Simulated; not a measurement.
## Geometry relaxation, with input and output: Sn$_{3}$PbSe$_{4}$ (part 1 of 2)

The run: geometry relaxation of Sn$_{3}$PbSe$_{4}$ (Pm, 8 atoms in the cell). Method and program: DFT PBE, scalar-relativistic, plane waves, PAW, no spin polarisation.

The structure was made by a generator, so it may or may not be a known phase. Figures and captions count atoms from 1; the log counts them from 0 in places.

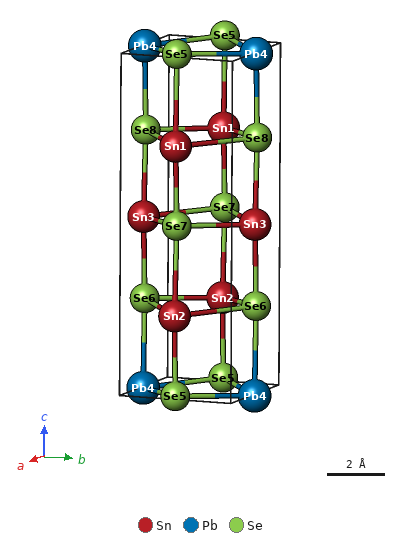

The structure as given in the input (ball-and-stick view of the cell of the calculation, seen slightly off an axis; atoms are numbered from 1 in the order of the input). An atom can appear more than once, as a periodic image.

**Input**
```yaml
crystal:
  lattice:
    - [4.3286418871, 0.0, 0.0]
    - [0.0, 4.3049796578, 0.0]
    - [-0.1470139312, 0.0, 12.2999237403]
  atoms:
    - { symbol: Sn, position: [0.0149579613, 0.5, 0.7406578325] }
    - { symbol: Sn, position: [0.0207644164, 0.5, 0.2449399881] }
    - { symbol: Sn, position: [0.5133964713, 0.0, 0.4968426445] }
    - { symbol: Pb, position: [0.5058971818, 0.0, 0.9957093802] }
    - { symbol: Se, position: [0.9994180427, 0.5, 0.0097862955] }
    - { symbol: Se, position: [0.4835115357, 0.0, 0.2567406463] }
    - { symbol: Se, position: [0.9844076705, 0.5, 0.5064650277] }
    - { symbol: Se, position: [0.4776467201, 0.0, 0.748858185] }
basis:
  ecutwfc: 420
kpoints:
  mp_grid: { grid: [8, 8, 4] }
hamiltonian:
  xc: pbe
scf:
  occupations: { method: gaussian, width: 0.01 }
output:
  forces: true
  stress: true
  eigenvalues: true
relax:
  adjacent_minimum: "off"
  f_tol: 0.01
  max_steps: 80
  cell: { stress_tol: 0.05 }
```

Launch command:
```bash
dft run input.yaml --threads 4 --pin off --max-ram 8192MiB --backend cpu --events-out ev --progress --plain --runs-dir out
```

**Log**
```
Engine: dft, x86_64-unknown-linux-gnu
Pseudopotentials: kind: paw
Pseudopotential: Sn, paw, valence charge 14, recommended cutoff 420 eV (normal), Sn.paw
Pseudopotential: Pb, paw, valence charge 14, recommended cutoff 420 eV (normal), Pb.paw
Pseudopotential: Se, paw, valence charge 16, recommended cutoff 420 eV (normal), Se.paw
Functional definition: PBE
  parameter kappa = 0.804
  parameter beta = 0.06672455060314922
  exchange = pbe_x(kappa = kappa, mu = beta*pi^2/3)
  correlation = pbe_c(beta = beta)
Crystal: 8 atoms, lattice volume = 229.206 Å³
Basis set: ecut = 420 eV, 4439 PW (Γ), exchange–correlation on 60×60×180 points (8 copies of the dense FFT grid, shifted against one another)
Bands: 72, of which v1, the nominal top of the filled ones, is band 60 counted from 1 (59 counted from 0)
Symmetry: 2 space group operations
Space group: Pm (ITA 6), of the structure as read, at distance tolerance 6.1e-5 Å
k-points: 90 of 256 (time reversal used)
Non-local potential: Sn, projectors of the file, l = 0: 2, l = 1: 2, l = 2: 2, l = 3: 2
Non-local potential: Pb, projectors of the file, l = 0: 2, l = 1: 2, l = 2: 2, l = 3: 2
Non-local potential: Se, projectors of the file, l = 0: 2, l = 1: 2, l = 2: 3, l = 3: 1
PAW form: soft (Blöchl's): semilocal exchange-correlation on the pseudo side does not see the compensation charge
PAW one-centre angular grid: Sn, 590 points (default); XC on 64 Gauss nodes
PAW one-centre angular grid: Pb, 590 points (default); XC on 64 Gauss nodes
PAW one-centre angular grid: Se, 590 points (default); XC on 64 Gauss nodes
Initial density: superposition of atomic densities (neutral atoms: chi_scale 0, normalization atom), corrected by the library's trained network
Initial wavefunctions: pseudopotential atomic-orbital guess
Functional: x = pbe(κ = 0.804, μ = 0.2195149727645171), c = pbe(β = 0.06672455060314922)
SCF iter   1: F=—  HF=-51859.084322 eV  |F-HF|=—  |Δ(HF+E_count)|=         —  Δρ=7.47e-4  dr2=2.66e-3  ethr=1.77e-3  ⟨swp⟩=6.2  Hψ=23992  notcnv=0  defer=7
preconditioner: auto → Resta (q_TF=auto, 2.449 Å⁻¹)  ε∞=2.9  [insulator: Δε(μ)=0.224 eV  Ē_g=15.985 eV  σ=0.010 eV  W_gap=1.00  n_scr=56 (ndim 8)  ℏωp=21.9 eV  f_vac=0.021  D(μ)=0.00/eV (n_scr^D=0)  ε∞_Penn≈2.9]
SCF iter   2: F=—  HF=-51859.081284 eV  |F-HF|=—  |Δ(HF+E_count)|=   3.04e-3  Δρ=5.02e-4  dr2=5.63e-4  ethr=2.22e-6  ⟨swp⟩=2.9  Hψ=13716  notcnv=0  defer=517
SCF iter   3: F=—  HF=-51859.081343 eV  |F-HF|=—  |Δ(HF+E_count)|=   5.93e-5  Δρ=2.39e-4  dr2=1.40e-4  ethr=4.70e-7  ⟨swp⟩=2.8  Hψ=9516  notcnv=0  defer=517
SCF iter   4: F=—  HF=-51859.081428 eV  |F-HF|=—  |Δ(HF+E_count)|=   8.48e-5  Δρ=7.41e-5  dr2=3.30e-5  ethr=1.17e-7  ⟨swp⟩=2.0  Hψ=9135  notcnv=0  defer=517
SCF iter   5: F=—  HF=-51859.081370 eV  |F-HF|=—  |Δ(HF+E_count)|=   5.86e-5  Δρ=3.42e-5  dr2=4.37e-6  ethr=2.75e-8  ⟨swp⟩=3.0  Hψ=10874  notcnv=0  defer=517
SCF iter   6: F=—  HF=-51859.081372 eV  |F-HF|=—  |Δ(HF+E_count)|=   2.37e-6  Δρ=1.11e-5  dr2=1.41e-6  ethr=3.64e-9  ⟨swp⟩=2.0  Hψ=9563  notcnv=0  defer=517
SCF iter   7: F=—  HF=-51859.081372 eV  |F-HF|=—  |Δ(HF+E_count)|=   3.69e-8  Δρ=4.87e-6  dr2=1.25e-7  ethr=1.17e-9  ⟨swp⟩=2.0  Hψ=10737  notcnv=0  defer=517
SCF iter   8: F=-51859.081372 eV  HF=-51859.081372 eV  |F-HF|=5.58e-9  |Δ(HF+E_count)|=   1.12e-7  Δρ=1.96e-6  dr2=1.48e-8  ethr=8.33e-11  ⟨swp⟩=9.2  Hψ=30361  notcnv=0
SCF 1 converged in 8 iterations: F = -51859.081372 eV  dr2 = 1.48e-8
  greatest PAW one-centre occupation: 1.000 electrons in one spin orbital (limit 2), on the Se atom at site 6 (counted from 0), in its partial waves of l = 2
relax step   1: F+E_penalty+E_count = -51859.08137211 eV  Δ(F+E_penalty+E_count) = +0.000e0 eV  max|allowed force component| = 1.520e-2 eV/Å  Δτ_max = 0.0000 Å  P = +0.109 GPa  Ω = 229.206 Å³  (8 SCF iters, dr2 threshold 1.00e-7 eV, accepted)
Crystal: 8 atoms, lattice volume = 230.030 Å³
Basis set: ecut = 420 eV, 4477 PW (Γ), exchange–correlation on 60×60×180 points (8 copies of the dense FFT grid, shifted against one another)
Initial density: handed on by an earlier stage of this run
Initial wavefunctions: those handed on with the density
iter 1 solved again at ethr=5.17e-7 eV; its pass at ethr=3.10e-3 eV (dr2=6.21e-4 eV) is discarded
SCF iter   1: F=—  HF=-51859.082506 eV  |F-HF|=—  |Δ(HF+E_count)|=         —  Δρ=3.89e-4  dr2=6.00e-4  ethr=5.17e-7  ⟨swp⟩=3.6  Hψ=28762  notcnv=0  defer=1
preconditioner: auto → Resta (q_TF=auto, 2.448 Å⁻¹)  ε∞=2.9  [insulator: Δε(μ)=0.224 eV  Ē_g=15.971 eV  σ=0.010 eV  W_gap=1.00  n_scr=56 (ndim 8)  ℏωp=21.9 eV  f_vac=0.023  D(μ)=0.00/eV (n_scr^D=0)  ε∞_Penn≈2.9]
SCF iter   2: F=—  HF=-51859.082362 eV  |F-HF|=—  |Δ(HF+E_count)|=   1.44e-4  Δρ=1.53e-4  dr2=7.35e-5  ethr=5.00e-7  ⟨swp⟩=2.1  Hψ=10708  notcnv=0
SCF iter   3: F=—  HF=-51859.082289 eV  |F-HF|=—  |Δ(HF+E_count)|=   7.37e-5  Δρ=7.21e-5  dr2=1.87e-5  ethr=6.13e-8  ⟨swp⟩=2.0  Hψ=7177  notcnv=0
SCF iter   4: F=—  HF=-51859.082286 eV  |F-HF|=—  |Δ(HF+E_count)|=   2.04e-6  Δρ=2.41e-5  dr2=3.97e-6  ethr=1.56e-8  ⟨swp⟩=3.0  Hψ=11700  notcnv=0
SCF iter   5: F=—  HF=-51859.082286 eV  |F-HF|=—  |Δ(HF+E_count)|=   2.64e-7  Δρ=7.22e-6  dr2=1.97e-7  ethr=3.31e-9  ⟨swp⟩=2.1  Hψ=9615  notcnv=0
SCF iter   6: F=-51859.082286 eV  HF=-51859.082286 eV  |F-HF|=3.60e-8  |Δ(HF+E_count)|=   4.18e-8  Δρ=3.03e-6  dr2=6.61e-8  ethr=1.50e-10  ⟨swp⟩=5.7  Hψ=25868  notcnv=0
SCF 2 converged in 6 iterations: F = -51859.082286 eV  dr2 = 6.61e-8
  greatest PAW one-centre occupation: 1.000 electrons in one spin orbital (limit 2), on the Se atom at site 5 (counted from 0), in its partial waves of l = 2
relax step   2: F+E_penalty+E_count = -51859.08228621 eV  Δ(F+E_penalty+E_count) = -9.141e-4 eV  max|allowed force component| = 1.408e-2 eV/Å  Δτ_max = 0.0087 Å  P = -0.064 GPa  Ω = 230.030 Å³  energy of the carried Pulay correction = -1.036e-4 eV  (6 SCF iters, dr2 threshold 1.80e-7 eV, accepted)
Crystal: 8 atoms, lattice volume = 229.762 Å³
Basis set: ecut = 420 eV, 4465 PW (Γ), exchange–correlation on 60×60×180 points (8 copies of the dense FFT grid, shifted against one another)
iter 1 solved again at ethr=8.45e-8 eV; its pass at ethr=3.10e-3 eV (dr2=1.01e-4 eV) is discarded
SCF iter   1: F=—  HF=-51859.082607 eV  |F-HF|=—  |Δ(HF+E_count)|=         —  Δρ=1.76e-4  dr2=9.34e-5  ethr=8.45e-8  ⟨swp⟩=3.2  Hψ=25415  notcnv=0
preconditioner: auto → Resta (q_TF=auto, 2.448 Å⁻¹)  ε∞=2.9  [insulator: Δε(μ)=0.229 eV  Ē_g=15.977 eV  σ=0.010 eV  W_gap=1.00  n_scr=56 (ndim 8)  ℏωp=21.9 eV  f_vac=0.023  D(μ)=0.00/eV (n_scr^D=0)  ε∞_Penn≈2.9]
SCF iter   2: F=—  HF=-51859.082555 eV  |F-HF|=—  |Δ(HF+E_count)|=   5.29e-5  Δρ=6.76e-5  dr2=9.56e-6  ethr=7.78e-8  ⟨swp⟩=2.0  Hψ=10051  notcnv=0
SCF iter   3: F=—  HF=-51859.082525 eV  |F-HF|=—  |Δ(HF+E_count)|=   2.95e-5  Δρ=2.78e-5  dr2=2.22e-6  ethr=7.97e-9  ⟨swp⟩=2.2  Hψ=8264  notcnv=0
SCF iter   4: F=—  HF=-51859.082525 eV  |F-HF|=—  |Δ(HF+E_count)|=   6.29e-8  Δρ=1.01e-5  dr2=5.64e-7  ethr=1.85e-9  ⟨swp⟩=2.0  Hψ=10709  notcnv=0
SCF iter   5: F=—  HF=-51859.082525 eV  |F-HF|=—  |Δ(HF+E_count)|=   1.86e-8  Δρ=3.20e-6  dr2=2.75e-8  ethr=4.70e-10  ⟨swp⟩=2.2  Hψ=11505  notcnv=0
SCF iter   6: F=-51859.082525 eV  HF=-51859.082525 eV  |F-HF|=8.73e-11  |Δ(HF+E_count)|=   8.63e-9  Δρ=9.83e-7  dr2=3.32e-9  ethr=1.69e-11  ⟨swp⟩=5.0  Hψ=24208  notcnv=0
SCF 3 converged in 6 iterations: F = -51859.082525 eV  dr2 = 3.32e-9
relax step   3: F+E_penalty+E_count = -51859.08252512 eV  Δ(F+E_penalty+E_count) = -2.389e-4 eV  max|allowed force component| = 1.143e-2 eV/Å  Δτ_max = 0.0043 Å  P = -0.004 GPa  Ω = 229.762 Å³  energy of the carried Pulay correction = -6.991e-5 eV  (6 SCF iters, dr2 threshold 2.03e-8 eV, accepted)
Crystal: 8 atoms, lattice volume = 230.497 Å³
Basis set: ecut = 420 eV, 4485 PW (Γ), exchange–correlation on 60×60×180 points (8 copies of the dense FFT grid, shifted against one another)
iter 1 solved again at ethr=1.34e-6 eV; its pass at ethr=3.10e-3 eV (dr2=1.60e-3 eV) is discarded
SCF iter   1: F=—  HF=-51859.083056 eV  |F-HF|=—  |Δ(HF+E_count)|=         —  Δρ=1.02e-3  dr2=1.59e-3  ethr=1.34e-6  ⟨swp⟩=3.7  Hψ=29036  notcnv=0
preconditioner: auto → Resta (q_TF=auto, 2.447 Å⁻¹)  ε∞=2.9  [insulator: Δε(μ)=0.270 eV  Ē_g=15.971 eV  σ=0.010 eV  W_gap=1.00  n_scr=56 (ndim 8)  ℏωp=21.9 eV  f_vac=0.023  D(μ)=0.00/eV (n_scr^D=0)  ε∞_Penn≈2.9]
SCF iter   2: F=—  HF=-51859.082893 eV  |F-HF|=—  |Δ(HF+E_count)|=   1.62e-4  Δρ=5.37e-4  dr2=4.57e-4  ethr=1.32e-6  ⟨swp⟩=2.1  Hψ=7511  notcnv=0
SCF iter   3: F=—  HF=-51859.082926 eV  |F-HF|=—  |Δ(HF+E_count)|=   3.32e-5  Δρ=1.19e-4  dr2=1.63e-4  ethr=3.81e-7  ⟨swp⟩=2.3  Hψ=12822  notcnv=0
SCF iter   4: F=—  HF=-51859.082910 eV  |F-HF|=—  |Δ(HF+E_count)|=   1.67e-5  Δρ=4.64e-5  dr2=1.01e-5  ethr=1.36e-7  ⟨swp⟩=2.0  Hψ=7220  notcnv=0
SCF iter   5: F=—  HF=-51859.082840 eV  |F-HF|=—  |Δ(HF+E_count)|=   6.92e-5  Δρ=1.31e-5  dr2=1.21e-6  ethr=8.41e-9  ⟨swp⟩=2.0  Hψ=11880  notcnv=0
SCF iter   6: F=—  HF=-51859.082841 eV  |F-HF|=—  |Δ(HF+E_count)|=   2.71e-8  Δρ=5.85e-6  dr2=1.99e-7  ethr=1.01e-9  ⟨swp⟩=3.0  Hψ=11901  notcnv=0
SCF iter   7: F=—  HF=-51859.082841 eV  |F-HF|=—  |Δ(HF+E_count)|=   5.21e-8  Δρ=2.40e-6  dr2=1.68e-8  ethr=1.65e-10  ⟨swp⟩=2.0  Hψ=7671  notcnv=0
SCF iter   8: F=-51859.082841 eV  HF=-51859.082841 eV  |F-HF|=1.54e-9  |Δ(HF+E_count)|=   8.63e-9  Δρ=8.40e-7  dr2=2.08e-9  ethr=6.81e-12  ⟨swp⟩=4.9  Hψ=23654  notcnv=0
SCF 4 converged in 8 iterations: F = -51859.082841 eV  dr2 = 2.08e-9
relax step   4: F+E_penalty+E_count = -51859.08284059 eV  Δ(F+E_penalty+E_count) = -3.155e-4 eV  max|allowed force component| = 1.770e-2 eV/Å  Δτ_max = 0.0237 Å  P = -0.016 GPa  Ω = 230.497 Å³  energy of the carried Pulay correction = -1.621e-4 eV  (8 SCF iters, dr2 threshold 8.17e-9 eV, accepted)
Crystal: 8 atoms, lattice volume = 230.124 Å³
iter 1 solved again at ethr=4.64e-7 eV; its pass at ethr=3.10e-3 eV (dr2=5.57e-4 eV) is discarded
SCF iter   1: F=—  HF=-51859.083338 eV  |F-HF|=—  |Δ(HF+E_count)|=         —  Δρ=5.44e-4  dr2=5.53e-4  ethr=4.64e-7  ⟨swp⟩=3.2  Hψ=27626  notcnv=0
preconditioner: auto → Resta (q_TF=auto, 2.448 Å⁻¹)  ε∞=2.9  [insulator: Δε(μ)=0.252 eV  Ē_g=15.972 eV  σ=0.010 eV  W_gap=1.00  n_scr=56 (ndim 8)  ℏωp=21.9 eV  f_vac=0.023  D(μ)=0.00/eV (n_scr^D=0)  ε∞_Penn≈2.9]
SCF iter   2: F=—  HF=-51859.083257 eV  |F-HF|=—  |Δ(HF+E_count)|=   8.06e-5  Δρ=2.73e-4  dr2=1.39e-4  ethr=4.61e-7  ⟨swp⟩=3.0  Hψ=10818  notcnv=0
SCF iter   3: F=—  HF=-51859.083263 eV  |F-HF|=—  |Δ(HF+E_count)|=   6.08e-6  Δρ=9.05e-5  dr2=7.50e-5  ethr=1.16e-7  ⟨swp⟩=2.0  Hψ=10847  notcnv=0
SCF iter   4: F=—  HF=-51859.083207 eV  |F-HF|=—  |Δ(HF+E_count)|=   5.59e-5  Δρ=2.93e-5  dr2=3.05e-6  ethr=6.25e-8  ⟨swp⟩=2.0  Hψ=7114  notcnv=0
SCF iter   5: F=—  HF=-51859.083183 eV  |F-HF|=—  |Δ(HF+E_count)|=   2.42e-5  Δρ=8.98e-6  dr2=2.82e-7  ethr=2.54e-9  ⟨swp⟩=2.0  Hψ=11430  notcnv=0
SCF iter   6: F=—  HF=-51859.083183 eV  |F-HF|=—  |Δ(HF+E_count)|=   1.63e-8  Δρ=3.62e-6  dr2=4.10e-8  ethr=2.35e-10  ⟨swp⟩=2.0  Hψ=11880  notcnv=0
SCF iter   7: F=-51859.083183 eV  HF=-51859.083183 eV  |F-HF|=2.53e-9  |Δ(HF+E_count)|=   2.40e-8  Δρ=1.40e-6  dr2=1.06e-8  ethr=1.63e-11  ⟨swp⟩=5.2  Hψ=24020  notcnv=0
SCF 5 converged in 7 iterations: F = -51859.083183 eV  dr2 = 1.06e-8
relax step   5: F+E_penalty+E_count = -51859.08318319 eV  Δ(F+E_penalty+E_count) = -3.426e-4 eV  max|allowed force component| = 1.653e-2 eV/Å  Δτ_max = 0.0126 Å  P = -0.003 GPa  Ω = 230.124 Å³  energy of the carried Pulay correction = -1.154e-4 eV  (7 SCF iters, dr2 threshold 1.96e-8 eV, accepted)
Crystal: 8 atoms, lattice volume = 229.968 Å³
iter 1 solved again at ethr=1.13e-7 eV; its pass at ethr=3.10e-3 eV (dr2=1.35e-4 eV) is discarded
SCF iter   1: F=—  HF=-51859.083301 eV  |F-HF|=—  |Δ(HF+E_count)|=         —  Δρ=2.52e-4  dr2=1.37e-4  ethr=1.13e-7  ⟨swp⟩=3.2  Hψ=27044  notcnv=0
preconditioner: auto → Resta (q_TF=auto, 2.448 Å⁻¹)  ε∞=2.9  [insulator: Δε(μ)=0.248 eV  Ē_g=15.974 eV  σ=0.010 eV  W_gap=1.00  n_scr=56 (ndim 8)  ℏωp=21.9 eV  f_vac=0.023  D(μ)=0.00/eV (n_scr^D=0)  ε∞_Penn≈2.9]
SCF iter   2: F=—  HF=-51859.083275 eV  |F-HF|=—  |Δ(HF+E_count)|=   2.52e-5  Δρ=1.20e-4  dr2=2.87e-5  ethr=1.13e-7  ⟨swp⟩=2.0  Hψ=9210  notcnv=0
SCF iter   3: F=—  HF=-51859.083225 eV  |F-HF|=—  |Δ(HF+E_count)|=   5.02e-5  Δρ=4.00e-5  dr2=8.20e-6  ethr=2.39e-8  ⟨swp⟩=2.1  Hψ=7768  notcnv=0
SCF iter   4: F=—  HF=-51859.083200 eV  |F-HF|=—  |Δ(HF+E_count)|=   2.51e-5  Δρ=1.26e-5  dr2=9.97e-7  ethr=6.84e-9  ⟨swp⟩=2.0  Hψ=7450  notcnv=0
SCF iter   5: F=—  HF=-51859.083200 eV  |F-HF|=—  |Δ(HF+E_count)|=   5.46e-8  Δρ=4.50e-6  dr2=1.03e-7  ethr=8.31e-10  ⟨swp⟩=2.0  Hψ=11426  notcnv=0
SCF iter   6: F=—  HF=-51859.083200 eV  |F-HF|=—  |Δ(HF+E_count)|=   1.01e-8  Δρ=1.96e-6  dr2=2.08e-8  ethr=8.59e-11  ⟨swp⟩=2.0  Hψ=11428  notcnv=0
SCF iter   7: F=-51859.083200 eV  HF=-51859.083200 eV  |F-HF|=8.80e-10  |Δ(HF+E_count)|=   4.95e-9  Δρ=7.76e-7  dr2=1.75e-9  ethr=1.42e-11  ⟨swp⟩=4.3  Hψ=19464  notcnv=0
SCF 6 converged in 7 iterations: F = -51859.083200 eV  dr2 = 1.75e-9
relax step   6: F+E_penalty+E_count = -51859.08320024 eV  Δ(F+E_penalty+E_count) = -1.705e-5 eV  max|allowed force component| = 1.386e-2 eV/Å  Δτ_max = 0.0086 Å  P = +0.004 GPa  Ω = 229.968 Å³  energy of the carried Pulay correction = -9.584e-5 eV  (7 SCF iters, dr2 threshold 1.71e-8 eV, rejected (line search))
Crystal: 8 atoms, lattice volume = 230.110 Å³
Basis set: ecut = 420 eV, 4481 PW (Γ), exchange–correlation on 60×60×180 points (8 copies of the dense FFT grid, shifted against one another)
iter 1 solved again at ethr=4.85e-8 eV; its pass at ethr=3.10e-3 eV (dr2=5.81e-5 eV) is discarded
SCF iter   1: F=—  HF=-51859.083340 eV  |F-HF|=—  |Δ(HF+E_count)|=         —  Δρ=1.70e-4  dr2=5.76e-5  ethr=4.85e-8  ⟨swp⟩=3.2  Hψ=26548  notcnv=0
preconditioner: auto → Resta (q_TF=auto, 2.448 Å⁻¹)  ε∞=2.9  [insulator: Δε(μ)=0.250 eV  Ē_g=15.973 eV  σ=0.010 eV  W_gap=1.00  n_scr=56 (ndim 8)  ℏωp=21.9 eV  f_vac=0.023  D(μ)=0.00/eV (n_scr^D=0)  ε∞_Penn≈2.9]
SCF iter   2: F=—  HF=-51859.083283 eV  |F-HF|=—  |Δ(HF+E_count)|=   5.63e-5  Δρ=8.28e-5  dr2=1.33e-5  ethr=4.80e-8  ⟨swp⟩=2.1  Hψ=8492  notcnv=0
SCF iter   3: F=—  HF=-51859.083279 eV  |F-HF|=—  |Δ(HF+E_count)|=   4.86e-6  Δρ=1.95e-5  dr2=3.07e-6  ethr=1.11e-8  ⟨swp⟩=2.3  Hψ=9944  notcnv=0
SCF iter   4: F=—  HF=-51859.083256 eV  |F-HF|=—  |Δ(HF+E_count)|=   2.29e-5  Δρ=9.22e-6  dr2=5.78e-7  ethr=2.55e-9  ⟨swp⟩=2.2  Hψ=9110  notcnv=0
SCF iter   5: F=—  HF=-51859.083256 eV  |F-HF|=—  |Δ(HF+E_count)|=   2.85e-9  Δρ=3.38e-6  dr2=3.39e-8  ethr=4.82e-10  ⟨swp⟩=2.1  Hψ=7567  notcnv=0
SCF iter   6: F=—  HF=-51859.083256 eV  |F-HF|=—  |Δ(HF+E_count)|=   7.72e-9  Δρ=1.00e-6  dr2=3.59e-9  ethr=2.82e-11  ⟨swp⟩=2.0  Hψ=11880  notcnv=0
SCF iter   7: F=—  HF=-51859.083256 eV  |F-HF|=—  |Δ(HF+E_count)|=   1.75e-9  Δρ=4.43e-7  dr2=8.86e-10  ethr=2.99e-12  ⟨swp⟩=2.0  Hψ=11880  notcnv=0
SCF iter   8: F=—  HF=-51859.083256 eV  |F-HF|=—  |Δ(HF+E_count)|=  5.31e-10  Δρ=1.55e-7  dr2=1.38e-10  ethr=1.00e-12  ⟨swp⟩=2.0  Hψ=7574  notcnv=0
SCF iter   9: F=-51859.083256 eV  HF=-51859.083256 eV  |F-HF|=1.46e-11  |Δ(HF+E_count)|=  5.09e-11  Δρ=5.48e-8  dr2=8.85e-12  ethr=1.00e-12  ⟨swp⟩=4.8  Hψ=22506  notcnv=0
SCF 7 converged in 9 iterations: F = -51859.083256 eV  dr2 = 8.85e-12
relax step   7: F+E_penalty+E_count = -51859.08325563 eV  Δ(F+E_penalty+E_count) = -7.243e-5 eV  max|allowed force component| = 4.152e-3 eV/Å  Δτ_max = 0.0043 Å  P = -0.005 GPa  Ω = 230.110 Å³  energy of the carried Pulay correction = -1.136e-4 eV  (9 SCF iters, accepted)
Initial wavefunctions: pseudopotential atomic-orbital guess (no wavefunctions were taken with the density)
iter 1 solved again at ethr=1.72e-7 eV; its pass at ethr=3.10e-3 eV (dr2=2.06e-4 eV) is discarded
SCF iter   1: F=—  HF=-51859.081788 eV  |F-HF|=—  |Δ(HF+E_count)|=         —  Δρ=1.86e-4  dr2=1.71e-6  ethr=1.72e-7  ⟨swp⟩=3.2  Hψ=43306  notcnv=0
SCF iter   2: F=—  HF=-51859.082961 eV  |F-HF|=—  |Δ(HF+E_count)|=   1.17e-3  Δρ=9.37e-5  dr2=4.26e-7  ethr=1.42e-9  ⟨swp⟩=2.0  Hψ=8649  notcnv=0
SCF iter   3: F=—  HF=-51859.083365 eV  |F-HF|=—  |Δ(HF+E_count)|=   4.04e-4  Δρ=4.54e-6  dr2=2.02e-8  ethr=3.55e-10  ⟨swp⟩=2.0  Hψ=8085  notcnv=0
SCF iter   4: F=—  HF=-51859.083366 eV  |F-HF|=—  |Δ(HF+E_count)|=   7.25e-7  Δρ=7.00e-7  dr2=7.60e-10  ethr=1.69e-11  ⟨swp⟩=2.0  Hψ=11880  notcnv=0
SCF iter   5: F=—  HF=-51859.083366 eV  |F-HF|=—  |Δ(HF+E_count)|=   1.55e-8  Δρ=2.13e-7  dr2=2.38e-10  ethr=1.00e-12  ⟨swp⟩=5.1  Hψ=24366  notcnv=0
SCF iter   6: F=—  HF=-51859.083366 eV  |F-HF|=—  |Δ(HF+E_count)|=  2.62e-10  Δρ=1.15e-7  dr2=9.92e-11  ethr=1.00e-12  ⟨swp⟩=4.8  Hψ=22914  notcnv=0
SCF iter   7: F=-51859.083366 eV  HF=-51859.083366 eV  |F-HF|=7.28e-12  |Δ(HF+E_count)|=  6.55e-11  Δρ=5.96e-8  dr2=1.63e-11  ethr=1.00e-12  ⟨swp⟩=4.0  Hψ=20210  notcnv=0
SCF 8 converged in 7 iterations: F = -51859.083366 eV  dr2 = 1.63e-11
relax step   8: F+E_penalty+E_count = -51859.08336608 eV  Δ(F+E_penalty+E_count) = -1.105e-4 eV  max|allowed force component| = 4.152e-3 eV/Å  Δτ_max = 0.0000 Å  P = -0.005 GPa  Ω = 230.110 Å³  stress off target by 9.01e-3 GPa  SCF on the basis re-selected at this cell (its energy is not comparable with the rows above)  (7 SCF iters)
```

Time and hardware: the PBE cell relaxation behind this (8 atoms in its input) took 3 min of wall time on 4 threads of Intel Xeon Platinum 8488C (Sapphire Rapids), with a peak memory of 1.4 GiB. The host was shared, and the program was a development build.
